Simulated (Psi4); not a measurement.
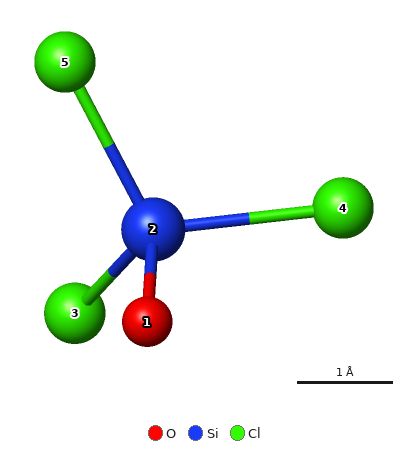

Fig. 1: The structure (ball-and-stick view, seen at a tilt; atoms are numbered from 1 in the order of the input).

**SiCl₃O (charge +1): energy and gradient calculation**

- system: SiCl₃O, charge +1
- method: SVWN5/def2-SVP, RKS (Psi4 1.11)

The run did not end well. The geometry is that of the parent species in another charge or spin state. The geometry comes from this level: PBE0-D4/def2-TZVP.

Input (run.py)
```python
import psi4

psi4.set_memory(2200000000)
psi4.set_num_threads(1)
psi4.set_output_file('run.log', False)

mol = psi4.geometry("""
1 1
O      1.54012679    -2.02351873     1.96399236
Si     0.07294343    -0.03552685     0.07747877
Cl    -2.90356419     1.61684967     1.79618468
Cl    -1.02574334    -2.39144841    -2.71874898
Cl     2.41053464     2.69456048    -1.19733047
units au
symmetry c1
no_reorient
no_com
""")

psi4.set_options({
    'basis': 'def2-SVP',
    'puream': True,
    'e_convergence': 1e-09,
    'd_convergence': 1e-06,
    'scf_type': 'pk',
    'dft_radial_points': 99,
    'dft_spherical_points': 590,
    'maxiter': 100,
    'soscf': True,
    'soscf_start_convergence': 0.001,
})

energy_value = psi4.gradient('scf', dft_functional={"name": "SVWN5", "x_functionals": {"LDA_X": {}}, "c_functionals": {"LDA_C_VWN": {}}})
print('gradient / Eh bohr^-1')
print(energy_value.np.round(6))
for k, v in sorted(psi4.core.scalar_variables().items()):
    print(f'{k:45s} {v:18.10f}')
```

Launched with:
```bash
python run.py
```

Output
```
h
    h
    h

    -----------------------------------------------------------------------

    Memory:     2.0 GiB
    Threads:    1
                ecpint, einsums, f̶o̶r̶t̶e̶, gauxc, gcp, g̶d̶m̶a̶, geometric, g̶p̶u̶_̶d̶f̶c̶c̶,
                i̶n̶t̶e̶g̶r̶a̶t̶o̶r̶x̶x̶, i̶p̶i̶, libefp, m̶d̶i̶, m̶p̶2̶d̶, m̶r̶c̶c̶, ooo,
                o̶p̶e̶n̶f̶e̶r̶m̶i̶o̶n̶p̶s̶i̶4̶, pcmsolver, p̶s̶i̶4̶f̶o̶c̶k̶c̶i̶, p̶s̶i̶x̶a̶s̶,
                p̶y̶e̶i̶n̶s̶u̶m̶s̶, r̶e̶s̶p̶, s̶i̶m̶i̶n̶t̶, s̶n̶s̶m̶p̶2̶,
                v̶2̶r̶d̶m̶_̶c̶a̶s̶s̶c̶f̶

gradient() will perform analytic gradient computation.

   => Loading Basis Set <=

    Name: DEF2-SVP
    Role: ORBITAL
    Keyword: BASIS

         ---------------------------------------------------------
                                   SCF
                              RKS Reference
                        1 Threads,   2098 MiB Core
         ---------------------------------------------------------

  ==> Geometry <==

    Molecular point group: c1
    Full point group: C1

    Geometry (in Bohr), charge = 1, multiplicity = 1:

       Center              X                  Y                   Z               Mass
    ------------   -----------------  -----------------  -----------------  -----------------
         O            1.540126790000    -2.023518730000     1.963992360000    15.994914619570
         SI           0.072943430000    -0.035526850000     0.077478770000    27.976926534650
         CL          -2.903564190000     1.616849670000     1.796184680000    34.968852682000
         CL          -1.025743340000    -2.391448410000    -2.718748980000    34.968852682000
         CL           2.410534640000     2.694560480000    -1.197330470000    34.968852682000

  Running in c1 symmetry.

  Rotational constants: A =      0.06310  B =      0.06043  C =      0.04350 [cm^-1]
  Rotational constants: A =   1891.80736  B =   1811.60868  C =   1304.17031 [MHz]
  Nuclear repulsion =  433.997072803085700

  Charge       = 1
  Multiplicity = 1
  Electrons    = 72
  Nalpha       = 36
  Nbeta        = 36

  ==> Algorithm <==

  SCF Algorithm Type is PK.
  DIIS enabled.
  MOM disabled.
  Fractional occupation disabled.
  Guess Type is SAD.
  Energy threshold   = 1.00e-09
  Density threshold  = 1.00e-06
  Integral threshold = 1.00e-12

  ==> Primary Basis <==

  Basis Set: DEF2-SVP
    Blend: DEF2-SVP
    Number of shells: 38
    Number of basis functions: 86
    Number of Cartesian functions: 91
    Spherical Harmonics?: true
    Max angular momentum: 2

  ==> DFT Potential <==

   => LibXC <=

    Version 7.1.2

   => Composite Functional: SVWN5 <=

    Slater exchange
    Vosko, Wilk & Nusair (VWN5)

    Deriv               =              1
    GGA                 =          FALSE
    Meta                =          FALSE

    Exchange Hybrid     =          FALSE
    MP2 Hybrid          =          FALSE

   => Exchange Functionals <=

    1.0000         XC_LDA_X

   => Correlation Functionals <=

    1.0000     XC_LDA_C_VWN

   => LibXC Density Thresholds  <==

    XC_LDA_C_VWN:  1.00E-15
    XC_LDA_X:  1.00E-15

   => Molecular Quadrature <=

    Radial Scheme          =       TREUTLER
    Pruning Scheme         =           NONE
    Nuclear Scheme         =       TREUTLER

    Blocking Scheme        =         OCTREE
    BS radius alpha        =              1
    Pruning alpha          =              1
    Radial Points          =             99
    Spherical Points       =            590
    Total Points           =         271525
    Total Blocks           =           2062
    Max Points             =            256
    Max Functions          =             81
    Weights Tolerance      =       1.00E-15

  ==> Integral Setup <==

  Using in-core PK algorithm.
   Calculation information:
      Number of atoms:                   5
      Number of AO shells:              38
      Number of primitives:             84
      Number of atomic orbitals:        91
      Number of basis functions:        86

      Integral cutoff                 1.00e-12
      Number of threads:                 1

  Performing in-core PK
  Using 13998822 doubles for integral storage.
  We computed 215496 shell quartets total.
  Whereas there are 274911 unique shell quartets.

  ==> DiskJK: Disk-Based J/K Matrices <==

    J tasked:                  Yes
    K tasked:                   No
    wK tasked:                  No
    Memory [MiB]:             1454
    Schwarz Cutoff:          1E-12

  Cached 100.0% of DFT collocation blocks in 0.116 [GiB].

  Minimum eigenvalue in the overlap matrix is 1.5987382066E-02.
  Reciprocal condition number of the overlap matrix is 4.4832003101E-03.
    Using symmetric orthogonalization.

  ==> Pre-Iterations <==

  SCF Guess: Superposition of Atomic Densities via on-the-fly atomic UHF (no occupation information).

   -------------------------
    Irrep   Nso     Nmo
   -------------------------
     A         86      86
   -------------------------
    Total      86      86
   -------------------------

  ==> Iterations <==

                        Total Energy        Delta E     RMS |[F,P]|

   @RKS iter SAD: -1738.72117510736780   -1.73872e+03   0.00000e+00
   @RKS iter   1: -1737.72967156920527    9.91504e-01   1.08840e-02 ADIIS/DIIS
   @RKS iter   2: -1728.81873708458875    8.91093e+00   3.05481e-02 ADIIS/DIIS
   @RKS iter   3: -1737.75369943067290   -8.93496e+00   1.05084e-02 ADIIS/DIIS
   @RKS iter   4: -1738.22733158695041   -4.73632e-01   2.76823e-03 ADIIS/DIIS
   @RKS iter   5: -1737.65366578461953    5.73666e-01   9.96090e-03 ADIIS/DIIS
   @RKS iter   6: -1738.21680016709411   -5.63134e-01   2.93084e-03 ADIIS/DIIS
   @RKS iter   7: -1737.88933623683988    3.27464e-01   7.93225e-03 ADIIS/DIIS
   @RKS iter   8: -1737.91970212543265   -3.03659e-02   7.65830e-03 ADIIS/DIIS
   @RKS iter   9: -1738.03111929898523   -1.11417e-01   6.56021e-03 ADIIS/DIIS
[... 81 lines of further cycles ...]
   @RKS iter  91: -1738.18826135905397    1.88600e-02   3.81504e-03 ADIIS/DIIS
   @RKS iter  92: -1738.25036810089705   -6.21067e-02   1.99330e-03 ADIIS/DIIS
   @RKS iter  93: -1738.16659667834119    8.37714e-02   4.33652e-03 ADIIS/DIIS
   @RKS iter  94: -1738.18173970188218   -1.51430e-02   3.98864e-03 ADIIS/DIIS
   @RKS iter  95: -1738.18672956434716   -4.98986e-03   3.86572e-03 ADIIS/DIIS
   @RKS iter  96: -1738.25757060854676   -7.08410e-02   1.89161e-03 ADIIS/DIIS
   @RKS iter  97: -1738.05714068808561    2.00430e-01   6.43879e-03 ADIIS/DIIS
   @RKS iter  98: -1738.25523921226068   -1.98099e-01   1.92194e-03 ADIIS/DIIS
   @RKS iter  99: -1738.24980046574115    5.43875e-03   1.99356e-03 ADIIS/DIIS
   @RKS iter 100: -1738.24468911490999    5.11135e-03   2.05268e-03 ADIIS/DIIS

PsiException: Could not converge SCF iterations in 100 iterations.

  Failed to converge.
```

Standard output
```
psi4.driver.p4util.exceptions.SCFConvergenceError: Could not converge SCF iterations in 100 iterations.
```

Outcome

```json
{"quantity": "outcome", "value": "not converged"}
{"quantity": "hardware", "value": "1 thread of AMD EPYC (Zen 3), 192 GiB of memory available, shared host"}
{"quantity": "wall time", "value": "47 s"}
{"quantity": "peak memory", "value": "0.43 GiB"}
```

Diagnosis

The run did not converge: “psi4.driver.p4util.exceptions.SCFConvergenceError: Could not converge SCF iterations in 100 iterations.” Its last values are not results.
